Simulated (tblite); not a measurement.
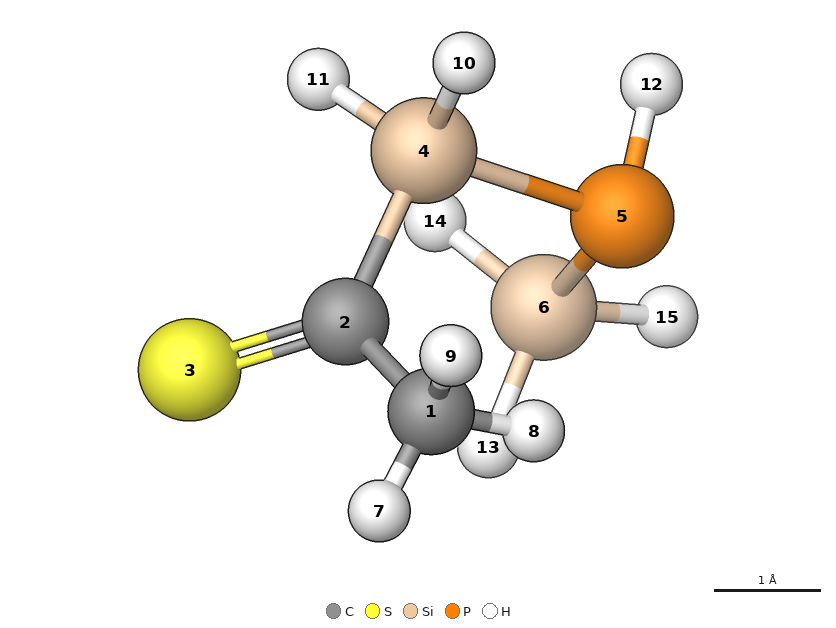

The computed structure is the end point of a GFN2-xTB optimisation. A GFN2-xTB frequency run at this geometry shows a minimum.

Give these bond angles: C1–C2–S3, C2–C1–H8, C2–Si4–P5, C2–Si4–H10, C2–Si4–H11, Si4–P5–Si6, P5–Si4–H10, P5–Si4–H11, P5–Si6–H13, P5–Si6–H14, P5–Si6–H15, Si6–P5–H12.

| angle | degrees |
| --- | --- |
| C1–C2–S3 | 121.4 |
| C2–C1–H8 | 109.3 |
| C2–Si4–P5 | 104.2 |
| C2–Si4–H10 | 109.1 |
| C2–Si4–H11 | 108.4 |
| Si4–P5–Si6 | 102.8 |
| P5–Si4–H10 | 107.3 |
| P5–Si4–H11 | 116.7 |
| P5–Si6–H13 | 106.4 |
| P5–Si6–H14 | 112.8 |
| P5–Si6–H15 | 105.8 |
| Si6–P5–H12 | 96.0 |

The GFN2-xTB harmonic vibrations run behind this (15 atoms in its input) took 0.71 s of wall time on one thread of Arm Neoverse V1, with a peak memory of 0.18 GiB. The host was shared with other jobs.
